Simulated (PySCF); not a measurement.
## Interaction-energy calculation of CH5ClOSi

- system: CH5ClOSi, SMILES [SiH3]Cl.C=O
- method: wB97M-D3(BJ)/def2-TZVPD interaction energy, counterpoise and uncorrected, gas phase (PySCF 2.14.0)

The geometry comes from this level: PBE0-D3(BJ)/def2-SVPD.

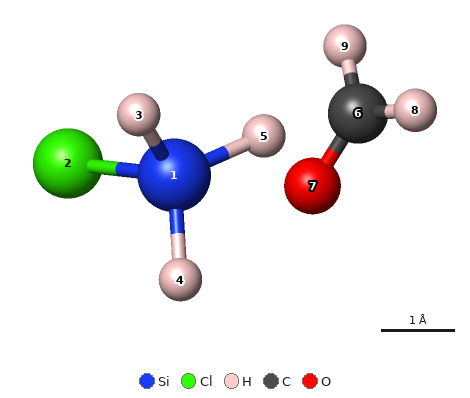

The structure (ball-and-stick view, seen at a tilt; atoms are numbered from 1 in the order of the input).

### Input
```
{"job": {"kind": "inter", "xc": "wB97M-D3(BJ)", "basis": "def2-TZVPD", "pairs": false}, "charge": 0, "multiplicity": 1, "parts": [{"atoms": "0-4", "charge": 0, "multiplicity": 1}, {"atoms": "5-8", "charge": 0, "multiplicity": 1}]}
Si     0.145880    -0.284291     0.080644
Cl     0.817239     1.708114     0.072083
H     -1.287964    -0.211756     0.460445
H      0.373035    -0.795984    -1.290848
H      0.970683    -0.966122     1.112332
C     -0.988793    -3.292941     1.245255
O     -0.725399    -2.852991     0.158727
H     -1.371427    -4.328703     1.377287
H     -0.862465    -2.682227     2.168934
```

The first line tells a small driver script what to run in PySCF; the rest is the geometry in Å.

Launch command:
```bash
OMP_NUM_THREADS=1 python <driver script> task.json out
```

### Output
```
part 1, own basis, geometry of the cluster
coarse grid: 20144 points
cycle   1  E = -751.6159039914  dE = -1.446e-01  |g| = 2.829e-01  |ddm| = 1.525e+00
cycle   2  E = -751.6318188152  dE = -1.591e-02  |g| = 2.157e-01  |ddm| = 4.567e-01
cycle   3  E = -751.6423803702  dE = -1.056e-02  |g| = 1.707e-02  |ddm| = 1.863e-01
cycle   4  E = -751.6424635253  dE = -8.316e-05  |g| = 4.503e-03  |ddm| = 2.275e-02
cycle   5  E = -751.6424739082  dE = -1.038e-05  |g| = 1.070e-03  |ddm| = 9.979e-03
cycle   6  E = -751.6424743085  dE = -4.003e-07  |g| = 2.514e-04  |ddm| = 1.849e-03
final grid: 39792 points
cycle   7  E = -751.6424084994  dE = -4.732e-08  |g| = 1.418e-04  |ddm| = 1.178e-03
cycle   8  E = -751.6424085046  dE = -5.258e-09  |g| = 8.330e-05  |ddm| = 2.848e-04
cycle   9  E = -751.6424085059  dE = -1.267e-09  |g| = 1.383e-05  |ddm| = 7.174e-05
cycle  10  E = -751.6424085061  dE = -1.892e-10  |g| = 4.213e-06  |ddm| = 4.479e-05
converged SCF energy = -751.6424085061

part 2, own basis, geometry of the cluster
coarse grid: 15304 points
[... 41 cycles left out ...]
cycle   8  E = -866.2226607896  dE = -6.296e-10  |g| = 1.229e-05  |ddm| = 7.301e-05
converged SCF energy = -866.2226607896

part 1 in the basis of the cluster
final grid: 72952 points
cycle   1  E = -751.6425336807  dE = -1.249e-04  |g| = 1.441e-03  |ddm| = 3.093e-01
cycle   2  E = -751.6425346199  dE = -9.392e-07  |g| = 1.924e-04  |ddm| = 3.465e-02
cycle   3  E = -751.6425346420  dE = -2.219e-08  |g| = 5.708e-05  |ddm| = 5.517e-03
cycle   4  E = -751.6425346428  dE = -7.290e-10  |g| = 1.486e-05  |ddm| = 3.699e-04
converged SCF energy = -751.6425346428

part 2 in the basis of the cluster
final grid: 72952 points
cycle   1  E = -114.5751539916  dE = -4.855e-05  |g| = 1.335e-03  |ddm| = 2.686e-01
cycle   2  E = -114.5751549821  dE = -9.904e-07  |g| = 2.260e-04  |ddm| = 3.368e-02
cycle   3  E = -114.5751550222  dE = -4.013e-08  |g| = 4.860e-05  |ddm| = 5.622e-03
cycle   4  E = -114.5751550227  dE = -5.066e-10  |g| = 4.331e-05  |ddm| = 1.526e-04
cycle   5  E = -114.5751550231  dE = -3.809e-10  |g| = 3.510e-06  |ddm| = 6.936e-05
converged SCF energy = -114.5751550231

Interaction energy (kcal/mol)
  counterpoise       -4.701
  uncorrected        -4.811
  dispersion part    -1.581
  deformation         0.657
  binding            -4.044

Decomposition of the uncorrected value (kcal/mol)
  electrostatic      -9.262
  Pauli              10.414
  orbital            -4.382
  dispersion         -1.581

Charge of each part in the cluster: -0.034 0.034
```

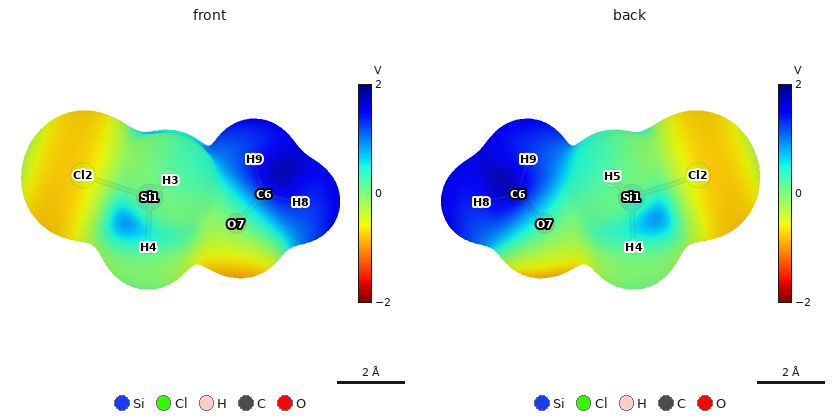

The molecular electrostatic potential painted on the density surface at 0.002 e/bohr³, seen face on and from behind; red is negative and blue positive. Its dipole moment is 4.46 D.

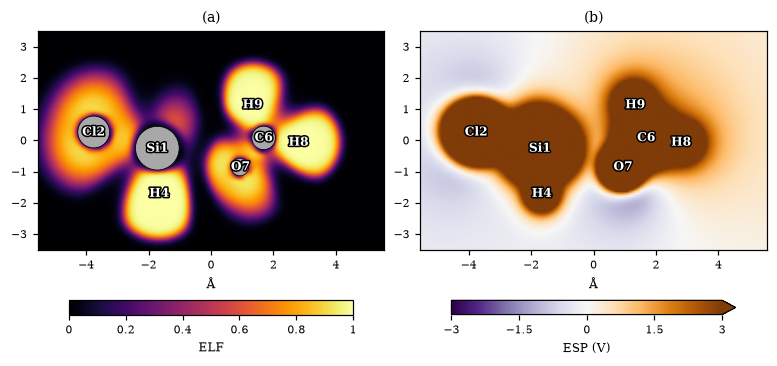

(a) electron localisation function; (b) molecular electrostatic potential on the plane of atoms O7, C6 and H8. Grey discs, where drawn, cover atomic cores. The section cuts through Si, Cl, H, C and O sites. Si1···O7 (2.71 Å): the ELF is only about 0.10 between them. C–O (1.20 Å): the ELF peaks at about 0.85 between the atoms (a double or triple bond). Si–H (1.48 Å): the ELF climbs to about 1 towards the hydrogen.

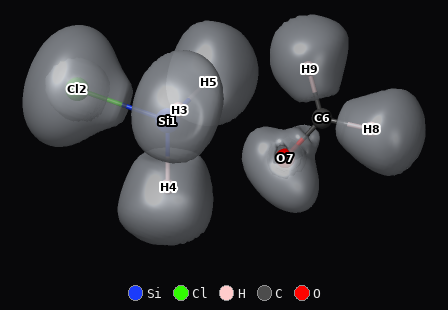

Isosurface of the electron localisation function at 0.75 (grey), seen at a tilt. Only the valence region is drawn (cores and ρ < 0.01 e/Å³ removed). Values along the shortest contacts: Si1···O7 (2.71 Å): the ELF is only about 0.10 between them. C–O (1.20 Å): the ELF peaks at about 0.85 between the atoms; a double or triple bond.

### Key numbers

```csv
quantity,value
outcome,converged
total energy,−866.231063 hartree
"interaction energy, counterpoise-corrected",−4.70 kcal/mol
HOMO,−10.86 eV
LUMO,0.19 eV
dipole moment,4.46 D
hardware,"1 CPU thread, shared host"
wall time,49 s
peak memory,0.62 GiB
```

Hardware used: one thread of Arm Neoverse V1. The machine was shared with other jobs.
